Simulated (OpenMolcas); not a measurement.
# CH2 (SMILES [CH2]), step by step

Wanted: a single-point energy (UHF/6-31G), then the energy (CASSCF(2,2)/6-31G), then a single-point energy (CASPT2(2,2)/6-31G), then a single-point energy (SC-NEVPT2(2,2)/6-31G), then the energy (MRCI(2,2)/6-31G) of CH2. 

The calculation is run with OpenMolcas 26.06.

## (1) Starting point

The species is CH2 (3 atoms), meant as a triplet with charge 0. As SMILES, `[CH2]`. The C1–H2 distance was set to 1.327 Å, away from the relaxed value.

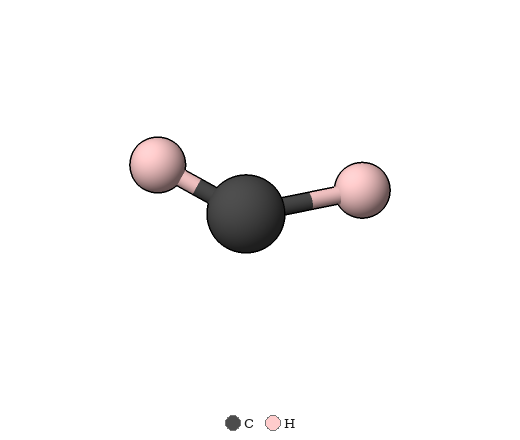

Viewed from a chosen angle; carbon dark grey, hydrogen pink.

## (2) A single-point energy at UHF/6-31G (run 1)

step1.input

```
* CH2 Hartree-Fock

&GATEWAY
  BasLib=$CurrDir
  Coord
  3
  angstrom
  C        0.064403      -0.440669      -0.010274
  H        0.548430       0.731710       0.380840
  H       -0.806447      -0.759999      -0.527014
  Basis=6-31G
  Group=NoSym

&SEWARD

&SCF
  UHF
  Spin=3
  Scramble=0.25
  PrOrbitals=1 1
```

The basis set 6-31G is read from a file made from the Basis Set Exchange's data (not shown).

The run is started by

```bash
$ export MOLCAS_MEM=1860
$ pymolcas step1.input > step1.log
```

What it wrote:

```text
--- Start Module: gateway ---
[...]
--- Stop Module: gateway /rc=_RC_ALL_IS_WELL_ ---
--- Start Module: seward ---
[...]
      Basis functions           13
--- Stop Module: seward /rc=_RC_ALL_IS_WELL_ ---
--- Start Module: scf ---
[...]
       Convergence after  14 Iterations
[...]
::    Total SCF energy                                -38.8808043316
[...]
      Total spin, S                                     1.0107260741
[...]
      Total electronic charge=    8.000000
      Total            charge=   -0.000000
[...]
      Dipole Moment (debye):
      Origin of the operator (angstrom)=    0.0366   -0.3793   -0.0193
                   X= -4.0233E-01               Y=  3.6815E-01               Z= -1.8488E-01           Total=  5.7583E-01
      Quadrupole Moment (debye*angstrom):
[...]
--- Stop Module: scf /rc=_RC_ALL_IS_WELL_ ---
[...]
```

Wall time 1.7 s (1 thread of Arm Neoverse V1, shared host); peak memory 0.37 GiB.

## (3) A single-point energy at CASSCF(2,2)/6-31G (run 2)

step2.input

```
&GATEWAY
BASLIB = $CurrDir
COORD
3
angstrom
C        0.064403      -0.440669      -0.010274
H        0.548430       0.731710       0.380840
H       -0.806447      -0.759999      -0.527014
BASIS = 6-31G
GROUP = NoSym
&SEWARD
&RASSCF
FILEORB = $CurrDir/step1.UnaOrb
SPIN = 3
NACTEL = 2 0 0
INACTIVE = 3
RAS2 = 2
ORBLISTING = Nothing
ORBAPPEAR = Compact
```

The basis set 6-31G is read from a file made from the Basis Set Exchange's data (not shown).

The run is started by

```bash
$ export MOLCAS_MEM=1860
$ pymolcas step2.input > step2.log
```

What it wrote:

```text
--- Start Module: gateway ---
[...]
--- Stop Module: gateway /rc=_RC_ALL_IS_WELL_ ---
--- Start Module: seward ---
[...]
      Basis functions           13
--- Stop Module: seward /rc=_RC_ALL_IS_WELL_ ---
--- Start Module: rasscf ---
[...]
      Number of active orbitals                  2
[...]
      Spin quantum number                      1.0
[...]
      Active orbitals                            2
[...]
      Number of CSFs                             1
[...]
      Number of root(s) required                 1
[...]
      Convergence after  8 iterations
[...]
      printout of CI-coefficients larger than  0.05 for root  1
      energy=     -38.875578
      conf/sym  11     Coeff  Weight
             1  uu   1.00000 1.00000
      Natural orbitals and occupation numbers for root  1
      sym 1:   1.000000   1.000000
      ************************************************************************************************************************
      *                                                    Final results                                                     *
[...]
::    RASSCF root number  1 Total energy:    -38.87557825
[...]
      Total electronic charge=    8.000000
      Total            charge=   -0.000000
[...]
      Dipole Moment (debye):
      Origin of the operator (angstrom)=    0.0366   -0.3793   -0.0193
                   X= -4.2055E-01               Y=  3.4913E-01               Z= -1.9696E-01           Total=  5.8099E-01
      Quadrupole Moment (debye*angstrom):
[...]
--- Stop Module: rasscf /rc=_RC_ALL_IS_WELL_ ---
[...]
```

It took 1.7 s on 1 thread of Arm Neoverse V1, shared host; peak memory 0.37 GiB.

## (4) The energy at CASPT2(2,2)/6-31G (run 3)

step3.inp

```
* CH2 CASPT2

&gateway
 baslib=$CurrDir
 coord
 3
 angstrom
 C        0.064403      -0.440669      -0.010274
 H        0.548430       0.731710       0.380840
 H       -0.806447      -0.759999      -0.527014
 basis=6-31G
 group=NoSym

&seward

&rasscf
 fileorb=$CurrDir/step2.RasOrb
 spin=3
 nactel=2 0 0
 inactive=3
 ras2=2
 orblisting=Nothing
 orbappear=Compact

&caspt2
 imaginary=0.1
 frozen=1
```

The basis set 6-31G is read from a file made from the Basis Set Exchange's data (not shown).

The run is started by

```bash
$ export MOLCAS_MEM=1860
$ pymolcas step3.inp > step3.log
```

What it wrote:

```text
--- Start Module: gateway ---
[...]
--- Stop Module: gateway /rc=_RC_ALL_IS_WELL_ ---
[...]
      Basis functions           13
[...]
--- Start Module: rasscf ---
[...]
      Number of active orbitals                  2
[...]
      Spin quantum number                      1.0
[...]
      Active orbitals                            2
[...]
      Number of CSFs                             1
[...]
      Number of root(s) required                 1
[...]
      Convergence after  4 iterations
[...]
      printout of CI-coefficients larger than  0.05 for root  1
      energy=     -38.875578
      conf/sym  11     Coeff  Weight
             1  uu   1.00000 1.00000
      Natural orbitals and occupation numbers for root  1
      sym 1:   1.000000   1.000000
      ************************************************************************************************************************
      *                                                    Final results                                                     *
[...]
::    RASSCF root number  1 Total energy:    -38.87557825
[...]
      Total electronic charge=    8.000000
      Total            charge=   -0.000000
[...]
      Dipole Moment (debye):
      Origin of the operator (angstrom)=    0.0366   -0.3793   -0.0193
                   X= -4.2054E-01               Y=  3.4913E-01               Z= -1.9697E-01           Total=  5.8099E-01
      Quadrupole Moment (debye*angstrom):
[...]
--- Stop Module: rasscf /rc=_RC_ALL_IS_WELL_ ---
--- Start Module: caspt2 ---
[...]
 ###    WARNING: User changed nr of frozen orbitals.                         ###
 ###############################################################################
[...]
      E2 (Variational):          -0.0605573363
      Total energy:             -38.9361355912
[...]
      Reference weight:           0.97417
[...]
::    CASPT2 Root  1     Total energy:    -38.93613559
[...]
--- Stop Module: caspt2 /rc=_RC_ALL_IS_WELL_ ---
[...]
```

Run time: 1.7 s. Hardware: 1 thread of Arm Neoverse V1, shared host; peak memory 0.37 GiB.

## (5) The energy at SC-NEVPT2(2,2)/6-31G (run 4)

step4.input

```
&gateway
baslib=$CurrDir
coord
3
angstrom
C        0.064403      -0.440669      -0.010274
H        0.548430       0.731710       0.380840
H       -0.806447      -0.759999      -0.527014
basis=6-31G
group=NoSym
&seward
&rasscf
fileorb=$CurrDir/step2.RasOrb
spin=3
nactel=2 0 0
inactive=3
ras2=2
orblisting=Nothing
orbappear=Compact
&caspt2
sc-nevpt2
frozen=1
```

The basis set 6-31G is read from a file made from the Basis Set Exchange's data (not shown).

The run is started by

```bash
$ export MOLCAS_MEM=1860
$ pymolcas step4.input > step4.log
```

What it wrote:

```text
--- Start Module: gateway ---

                                              &GATEWAY

                       available to each process: 1.9 GB of memory, 1 thread

 Basis Set     1 Label: C.6-31G
 Basis set is read from library:.
 basistype.tbl is not found

 Basis Set     2 Label: H.6-31G
 Basis set is read from library:.
 basistype.tbl is not found

++    Symmetry information:
      ---------------------

                    Character Table for C1

                             E
                    a        1  x, y, xy, Rz, z, xz, Ry, yz, Rx, I
--

++    Basis set information:
      ----------------------

      Basis set label: C.6-31G.........

      Electronic valence basis set:
      ------------------
      Associated Effective Charge   6.000000 au
      Associated Actual Charge      6.000000 au
      Nuclear Model: Point charge

      Shell  nPrim  nBasis  Cartesian Spherical Contaminant
         s      10       3        X
         p       4       2        X

      Basis set label: H.6-31G.........

[... 97 lines left out ...]
      Nuclear repulsion energy =    5.62187272
[... 76 lines left out ...]
      Convergence after  4 iterations
[... 10 lines left out ...]
      printout of CI-coefficients larger than  0.05 for root  1
[... 1 line left out ...]
      conf/sym  11     Coeff  Weight
[... 6 lines left out ...]
      *                                                    Final results                                                     *
[... 6 lines left out ...]
      RASSCF energy for state  1                    -38.87557825
[... 12 lines left out ...]
::    RASSCF root number  1 Total energy:    -38.87557825
[... 29 lines left out ...]
      Dipole Moment (debye):
[... 28 lines left out ...]
      Spin density orbitals for root   1 are written to the SPDORB.1 file
[... 56 lines left out ...]
      Imaginary shift                            0.00
[... 11 lines left out ...]
++ NEVPT2 computation for group   1

********************************************************************************
 Multi-State initialization phase begins for group   1
--------------------------------------------------------------------------------
********************************************************************************
 Compute H0 matrices for state    1
--------------------------------------------------------------------------------
--------------------------------------------------------------------------------
 H0 matrices have been computed.

********************************************************************************
  NEVPT2 EQUATION SOLUTION
--------------------------------------------------------------------------------
 ###############################################################################
 ###    Location: AixRd                                                      ###
 ###    File: LUCIEX                                                         ###
 ###    Premature abort while reading buffer from disk                       ###
 ###    End of file reached                                                  ###
 ###############################################################################

--- Stop Module: caspt2 /rc=-6 ---

.########################.
.# Non-zero return code #.
.########################.

    Timing: Wall=1.48 User=1.10 System=0.37
```

Run time: 1.7 s. Hardware: 1 thread of Arm Neoverse V1, shared host; peak memory 0.37 GiB.

The job broke off with an error.

## (6) The energy at MRCI(2,2)/6-31G (run 5)

step5.inp

```
>>> EXPORT MOLCAS_PRINT=2

&GATEWAY
  BASLIB
  $CurrDir
  COORD
  3
  angstrom
  C        0.064403      -0.440669      -0.010274
  H        0.548430       0.731710       0.380840
  H       -0.806447      -0.759999      -0.527014
  BASIS
  6-31G
  GROUP
  NoSym

&SEWARD

&RASSCF
  FILEORB
  $CurrDir/step2.RasOrb
  SPIN
  3
  NACTEL
  2 0 0
  INACTIVE
  3
  RAS2
  2
  ORBLISTING
  Nothing
  ORBAPPEAR
  Compact

&MOTRA
  LUMORB
  FROZEN
  1

&GUGA
  ELECTRONS
  6
  SPIN
  3
  INACTIVE
  2
  ACTIVE
  2
  CIALL
  1

&MRCI
  SDCI
```

The basis set 6-31G is read from a file made from the Basis Set Exchange's data (not shown).

The run is started by

```bash
$ export MOLCAS_MEM=1860
$ pymolcas step5.inp > step5.log
```

What it wrote:

```text
--- Start Module: gateway ---
[...]
--- Stop Module: gateway /rc=_RC_ALL_IS_WELL_ ---
[...]
      Basis functions           13
[...]
      Number of active orbitals                  2
[...]
      Spin quantum number                      1.0
[...]
      Active orbitals                            2
[...]
      Number of CSFs                             1
[...]
      Number of root(s) required                 1
[...]
      Convergence after  4 iterations
[...]
      printout of CI-coefficients larger than  0.05 for root  1
      energy=     -38.875578
      conf/sym  11     Coeff  Weight
             1  uu   1.00000 1.00000
      Natural orbitals and occupation numbers for root  1
      sym 1:   1.000000   1.000000
      ************************************************************************************************************************
      *                                                    Final results                                                     *
[...]
::    RASSCF root number  1 Total energy:    -38.87557825
[...]
      Dipole Moment (debye):
      Origin of the operator (angstrom)=    0.0366   -0.3793   -0.0193
                   X= -4.2054E-01               Y=  3.4913E-01               Z= -1.9697E-01           Total=  5.8099E-01
      Quadrupole Moment (debye*angstrom):
[...]
      *** WARNING: Default frozen orbitals is overwritten by user input.
      *** Default values:   1
[...]
--- Start Module: guga ---
[...]
--- Stop Module: guga /rc=_RC_ALL_IS_WELL_ ---
--- Start Module: mrci ---
[...]
       (But an ACPF correction will be computed)
       USE THE DEFAULT ACPF G-VALUE GFAC=  0.33333333333333331
[...]
                      CI ENERGY:   -38.95250442
[...]
                ACPF CORRECTION:    -0.00258550
[...]
      Total electronic charge=    8.000000
      Total            charge=    0.000000
[...]
     ACPF CORRECTION:     -0.00258550
[...]
  CI State   1     Total energy:    -38.95250442     QDav:     -0.00394454     QACPF:     -0.00258550
[...]
--- Stop Module: mrci /rc=_RC_ALL_IS_WELL_ ---
[...]
```

Run time: 1.8 s. Hardware: 1 thread of Arm Neoverse V1, shared host; peak memory 0.37 GiB.

## (7) Results

```
                                                quantity                value
                          run 1, UHF/6-31G: total energy         -38.88080 Eh
                         run 1, UHF/6-31G: dipole moment               0.58 D
    run 1, UHF/6-31G: HOMO energy (highest over α and β)            -11.24 eV
     run 1, UHF/6-31G: LUMO energy (lowest over α and β)              3.81 eV
                                  run 1, UHF/6-31G: ⟨S²⟩                2.032
                  run 2, CASSCF(2,2)/6-31G: total energy         -38.87558 Eh
run 2, CASSCF(2,2)/6-31G: dipole moment (CASSCF density)               0.58 D
                  run 3, CASPT2(2,2)/6-31G: total energy         -38.93614 Eh
run 3, CASPT2(2,2)/6-31G: dipole moment (CASSCF density)               0.58 D
                    run 5, MRCI(2,2)/6-31G: total energy         -38.95250 Eh
  run 5, MRCI(2,2)/6-31G: dipole moment (CASSCF density)               0.58 D
                             run 4, SC-NEVPT2(2,2)/6-31G  no result (crashed)
```

Mulliken charges (run 1, UHF/6-31G) run from -0.30 on C1 to +0.16 on H3; they depend strongly on the basis. Mulliken charges (run 2, CASSCF(2,2)/6-31G) run from -0.30 on C1 to +0.16 on H3; they depend strongly on the basis. Mulliken charges (run 5, MRCI(2,2)/6-31G) of the CASSCF density run from -0.30 on C1 to +0.16 on H3; they depend strongly on the basis. 1 of the 5 runs did not end normally.
